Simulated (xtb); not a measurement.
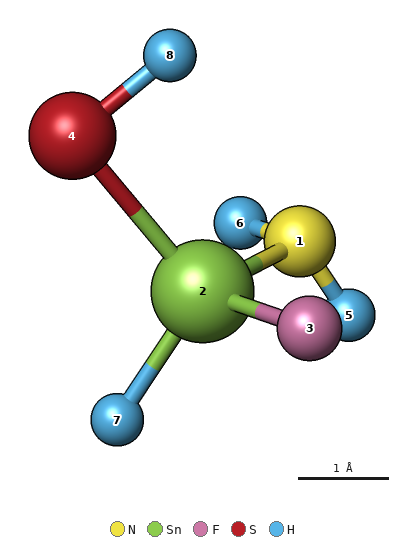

*The starting structure (ball-and-stick view, seen at an oblique angle; atoms are numbered from 1 in the order of the input). Sticks mark near contacts.*

## SnNH4SF: geometry relaxation (part 1 of 4)

System: SnNH4SF, SMILES [NH2][SnH]([F])[SH].
Method: GFN2-xTB (xtb 6.7.1).

The geometry: force field.

**Input (input.xyz)**
```
8

N     -0.72210000     1.24170000     0.23920000
Sn     0.61270000    -0.19820000    -0.12610000
F      1.78420000    -0.33180000     1.38210000
S     -0.45000000    -2.28930000    -0.44860000
H     -0.24010000     2.17890000     0.25780000
H     -1.37580000     1.35410000    -0.62360000
H      1.56170000     0.19910000    -1.55910000
H     -1.07840000    -2.21150000     0.82260000
```

Launch command:
```bash
xtb input.xyz --json --opt --gfn 2 | tee run.log
```

**Output**
```
* xtb version 6.7.1
   ID    Z sym.   atoms
    1    7 N      1
    2   50 Sn     2
    3    9 F      3
    4   16 S      4
    5    1 H      5-8

           -------------------------------------------------
          |                Calculation Setup                |
           -------------------------------------------------

          program call               : xtb input.xyz --json --opt --gfn 2
          coordinate file            : input.xyz
          omp threads                :                     1

           -------------------------------------------------
          |                 G F N 2 - x T B                 |
           -------------------------------------------------

      * Hamiltonian:
        H0-scaling (s, p, d)           1.850000    2.230000    2.230000
        zeta-weighting                 0.500000
      * Dispersion:
        s8                             2.700000
        a1                             0.520000
        a2                             5.000000
        s9                             5.000000
      * Repulsion:
        kExp                           1.500000    1.000000
        rExp                           1.000000
      * Coulomb:
        alpha                          2.000000
        third order                    shell-resolved
        anisotropic                    true
        a3                             3.000000
        a5                             4.000000
        cn-shift                       1.200000
        cn-exp                         4.000000
        max-rad                        5.000000

          ...................................................
          :                      SETUP                      :
          :.................................................:
          :  # basis functions                  32          :
          :  # atomic orbitals                  30          :
          :  # shells                           14          :
          :  # electrons                        26          :
          :  max. iterations                   250          :
          :  Hamiltonian                  GFN2-xTB          :
          :  restarted?                      false          :
          :  GBSA solvation                  false          :
          :  PC potential                    false          :
          :  electronic temp.          300.0000000     K    :
          :  accuracy                    1.0000000          :
          :  -> integral cutoff          0.2500000E+02      :
          :  -> integral neglect         0.1000000E-07      :
          :  -> SCF convergence          0.1000000E-05 Eh   :
          :  -> wf. convergence          0.1000000E-03 e    :
          :  Broyden damping             0.4000000          :
          :  net charge                          0          :
          :  unpaired electrons                  0          :
          ...................................................

 iter      E             dE          RMSdq      gap      omega  full diag
   1    -12.7388392 -0.127388E+02  0.181E+01    3.03       0.0  T
   2    -11.8061374  0.932702E+00  0.307E+01    4.24       1.0  T
   3    -14.5838767 -0.277774E+01  0.158E+01    3.78       1.0  T
   4    -14.8237857 -0.239909E+00  0.106E+01    3.29       1.0  T
   5    -15.0833352 -0.259550E+00  0.135E+00    2.79       1.0  T
   6    -15.0888593 -0.552412E-02  0.733E-01    2.84       1.0  T
   7    -15.0874280  0.143134E-02  0.936E-01    2.89       1.0  T
   8    -15.0886800 -0.125197E-02  0.521E-01    2.86       1.0  T
   9    -15.0889032 -0.223254E-03  0.453E-01    2.88       1.0  T
  10    -15.0891738 -0.270560E-03  0.820E-02    2.87       1.0  T
  11    -15.0891740 -0.182550E-06  0.852E-02    2.86       1.0  T
  12    -15.0891781 -0.412531E-05  0.585E-02    2.86       1.0  T
  13    -15.0891829 -0.483036E-05  0.176E-02    2.86       2.0  T
  14    -15.0891834 -0.466663E-06  0.335E-03    2.86      10.6  T
  15    -15.0891834 -0.779080E-08  0.241E-03    2.86      14.7  T
  16    -15.0891834 -0.839663E-08  0.271E-04    2.86     130.6  T
  17    -15.0891834 -0.613536E-10  0.159E-04    2.86     222.5  T

   *** convergence criteria satisfied after 17 iterations ***

         #    Occupation            Energy/Eh            Energy/eV
      -------------------------------------------------------------
         1        2.0000           -0.8521935             -23.1894
       ...           ...                  ...                  ...
         7        2.0000           -0.4944336             -13.4542
         8        2.0000           -0.4848767             -13.1942
         9        2.0000           -0.4818501             -13.1118
        10        2.0000           -0.4737342             -12.8910
        11        2.0000           -0.4456403             -12.1265
        12        2.0000           -0.4289732             -11.6730
        13        2.0000           -0.4024065             -10.9500 (HOMO)
        14                         -0.2972016              -8.0873 (LUMO)
        15                         -0.1895619              -5.1582
        16                         -0.1331340              -3.6228
        17                         -0.1237065              -3.3662
        18                         -0.1183653              -3.2209
       ...                                ...                  ...
        30                          0.6517198              17.7342
      -------------------------------------------------------------
                  HL-Gap            0.1052049 Eh            2.8628 eV
             Fermi-level           -0.3498041 Eh           -9.5187 eV

 SCC (total)                   0 d,  0 h,  0 min,  0.006 sec
 SCC setup                      ...        0 min,  0.000 sec (  1.279%)
 Dispersion                     ...        0 min,  0.000 sec (  0.532%)
 classical contributions        ...        0 min,  0.000 sec (  0.228%)
 integral evaluation            ...        0 min,  0.001 sec ( 15.910%)
 iterations                     ...        0 min,  0.003 sec ( 57.994%)
 molecular gradient             ...        0 min,  0.001 sec ( 22.839%)
 printout                       ...        0 min,  0.000 sec (  1.082%)

         :::::::::::::::::::::::::::::::::::::::::::::::::::::
         ::                     SUMMARY                     ::
         :::::::::::::::::::::::::::::::::::::::::::::::::::::
         :: total energy             -15.050316230852 Eh    ::
         :: gradient norm              0.087404767845 Eh/a0 ::
         :: HOMO-LUMO gap              2.862771811330 eV    ::
         ::.................................................::
         :: SCC energy               -15.089177744450 Eh    ::
         :: -> isotropic ES            0.020077295863 Eh    ::
         :: -> anisotropic ES          0.001156787766 Eh    ::
         :: -> anisotropic XC          0.006614440117 Eh    ::
         :: -> dispersion             -0.004741044166 Eh    ::
         :: repulsion energy           0.038861513597 Eh    ::
         :: add. restraining           0.000000000000 Eh    ::
         :: total charge              -0.000000000000 e     ::
         :::::::::::::::::::::::::::::::::::::::::::::::::::::

      -----------------------------------------------------------
     |                   =====================                   |
     |                        A N C O P T                        |
     |                   =====================                   |
     |               Approximate Normal Coordinate               |
     |                Rational Function Optimizer                |
      -----------------------------------------------------------
      -----------------------------------------------------------
     |                   =====================                   |
     |                        A N C O P T                        |
     |                   =====================                   |
     |               Approximate Normal Coordinate               |
     |                Rational Function Optimizer                |
      -----------------------------------------------------------

          ...................................................
          :                      SETUP                      :
          :.................................................:
          :   optimization level            normal          :
          :   max. optcycles                   200          :
          :   ANC micro-cycles                  20          :
          :   degrees of freedom                18          :
          :.................................................:
          :   RF solver                   davidson          :
          :   write xtbopt.log                true          :
          :   linear?                        false          :
          :   energy convergence         0.5000000E-05 Eh   :
          :   grad. convergence          0.1000000E-02 Eh/α :
          :   maxmium RF displ.          1.0000000          :
          :   Hlow (freq-cutoff)         0.1000000E-01      :
          :   Hmax (freq-cutoff)         5.0000000          :
          :   S6 in model hess.         20.0000000          :
          ...................................................

generating ANC from exact Hessian ...
Using Lindh-Hessian (1995)
 Shifting diagonal of input Hessian by    1.0615240982506222E-002
 Lowest  eigenvalues of input Hessian
    0.010000    0.000000    0.000000    0.000000    0.000000    0.000000
    0.000000    0.010760    0.011404    0.012149    0.012682    0.013389
    0.015066    0.017679    0.033350    0.038460    0.078360    0.134625
 Highest eigenvalues
    0.143244    0.361094    0.558650    0.593662    0.909123    1.034832

........................................................................
.............................. CYCLE    1 ..............................
........................................................................

 iter      E             dE          RMSdq      gap      omega  full diag
   1    -15.0891834 -0.150892E+02  0.557E-05    2.86       0.0  T
   2    -15.0891834  0.346567E-11  0.379E-05    2.86     932.1  T
   3    -15.0891834 -0.625633E-11  0.324E-05    2.86    1092.4  T
     SCC iter.                  ...        0 min,  0.001 sec
     gradient                   ...        0 min,  0.001 sec
 * total energy  :   -15.0503162 Eh     change       -0.3234391E-10 Eh
   gradient norm :     0.0873987 Eh/α   predicted     0.0000000E+00 (-100.00%)
   displ. norm   :     0.3913918 α      lambda       -0.1417729E-01
   maximum displ.:     0.2053699 α      in ANC's #6, #5, #8, ...

........................................................................
.............................. CYCLE    2 ..............................
........................................................................

 iter      E             dE          RMSdq      gap      omega  full diag
   1    -15.1073233 -0.151073E+02  0.123E+00    2.83       0.0  T
   2    -15.1079221 -0.598750E-03  0.693E-01    2.81       1.0  T
   3    -15.1069038  0.101830E-02  0.771E-01    2.81       1.0  T
   4    -15.1079514 -0.104759E-02  0.405E-01    2.80       1.0  T
   5    -15.1079985 -0.471785E-04  0.205E-01    2.81       1.0  T
   6    -15.1080863 -0.877497E-04  0.500E-02    2.80       1.0  T
   7    -15.1080882 -0.195535E-05  0.120E-02    2.81       2.9  T
   8    -15.1080885 -0.231048E-06  0.174E-03    2.80      20.3  T
   9    -15.1080885 -0.220658E-08  0.835E-04    2.81      42.3  T
  10    -15.1080885  0.132969E-09  0.672E-04    2.81      52.6  T
     SCC iter.                  ...        0 min,  0.002 sec
     gradient                   ...        0 min,  0.001 sec
 * total energy  :   -15.0599722 Eh     change       -0.9655949E-02 Eh
   gradient norm :     0.0373426 Eh/α   predicted    -0.8174534E-02 ( -15.34%)
   displ. norm   :     0.4538965 α      lambda       -0.6658459E-02
   maximum displ.:     0.2692840 α      in ANC's #1, #7, #5, ...

........................................................................
.............................. CYCLE    3 ..............................
........................................................................

 iter      E             dE          RMSdq      gap      omega  full diag
   1    -15.1208996 -0.151209E+02  0.179E+00    2.65       0.0  T
   2    -15.1213368 -0.437133E-03  0.962E-01    2.77       1.0  T
   3    -15.1211062  0.230579E-03  0.651E-01    2.74       1.0  T
   4    -15.1202972  0.809038E-03  0.612E-01    2.77       1.0  T
   5    -15.1214736 -0.117643E-02  0.153E-01    2.76       1.0  T
   6    -15.1215388 -0.652284E-04  0.334E-02    2.75       1.1  T
   7    -15.1215394 -0.535521E-06  0.830E-03    2.75       4.3  T
   8    -15.1215394 -0.329188E-07  0.595E-03    2.75       5.9  T
   9    -15.1215394 -0.586994E-07  0.138E-03    2.75      25.5  T
  10    -15.1215394 -0.606189E-09  0.252E-04    2.75     140.4  T
  11    -15.1215394  0.163354E-10  0.167E-04    2.75     212.0  T
     SCC iter.                  ...        0 min,  0.002 sec
     gradient                   ...        0 min,  0.001 sec
 * total energy  :   -15.0622576 Eh     change       -0.2285423E-02 Eh
   gradient norm :     0.0211734 Eh/α   predicted    -0.4015122E-02 (  75.68%)
   displ. norm   :     0.3215069 α      lambda       -0.2832166E-02
   maximum displ.:     0.2082355 α      in ANC's #5, #6, #8, ...

........................................................................
.............................. CYCLE    4 ..............................
........................................................................

 iter      E             dE          RMSdq      gap      omega  full diag
   1    -15.1186151 -0.151186E+02  0.152E+00    2.65       0.0  T
   2    -15.1190031 -0.387986E-03  0.696E-01    2.53       1.0  T
   3    -15.1189133  0.898303E-04  0.542E-01    2.55       1.0  T
   4    -15.1188081  0.105176E-03  0.201E-01    2.52       1.0  T
   5    -15.1190277 -0.219545E-03  0.107E-01    2.53       1.0  T
   6    -15.1190385 -0.108548E-04  0.726E-02    2.53       1.0  T
   7    -15.1190501 -0.116136E-04  0.662E-03    2.53       5.3  T
   8    -15.1190503 -0.180579E-06  0.114E-03    2.53      30.9  T
   9    -15.1190503 -0.785603E-09  0.365E-04    2.53      97.0  T
  10    -15.1190503 -0.800426E-11  0.188E-04    2.53     188.1  T
     SCC iter.                  ...        0 min,  0.002 sec
     gradient                   ...        0 min,  0.001 sec
 * total energy  :   -15.0632250 Eh     change       -0.9674396E-03 Eh
   gradient norm :     0.0147813 Eh/α   predicted    -0.1562461E-02 (  61.50%)
   displ. norm   :     0.1217606 α      lambda       -0.7496581E-03
   maximum displ.:     0.0721299 α      in ANC's #1, #10, #2, ...

........................................................................
.............................. CYCLE    5 ..............................
........................................................................

 iter      E             dE          RMSdq      gap      omega  full diag
   1    -15.1182202 -0.151182E+02  0.525E-01    2.58       0.0  T
   2    -15.1182356 -0.153464E-04  0.282E-01    2.61       1.0  T
   3    -15.1181543  0.812477E-04  0.250E-01    2.60       1.0  T
   4    -15.1182097 -0.554112E-04  0.117E-01    2.61       1.0  T
   5    -15.1182761 -0.663472E-04  0.288E-02    2.60       1.2  T
   6    -15.1182757  0.364395E-06  0.255E-02    2.60       1.4  T
   7    -15.1182764 -0.657166E-06  0.424E-03    2.60       8.3  T
   8    -15.1182764 -0.206806E-08  0.963E-04    2.60      36.7  T
   9    -15.1182764 -0.691854E-09  0.326E-04    2.61     108.5  T
     SCC iter.                  ...        0 min,  0.002 sec
     gradient                   ...        0 min,  0.001 sec
 * total energy  :   -15.0636263 Eh     change       -0.4012961E-03 Eh
   gradient norm :     0.0059599 Eh/α   predicted    -0.3803857E-03 (  -5.21%)
   displ. norm   :     0.0837643 α      lambda       -0.1536522E-03
   maximum displ.:     0.0541300 α      in ANC's #5, #6, #1, ...

........................................................................
.............................. CYCLE    6 ..............................
........................................................................
```

Run time: the xtb run behind this (8 atoms in its input) took 0.12 s on one thread of Intel Xeon Platinum 8488C (Sapphire Rapids). The host was shared, so the time is rough.
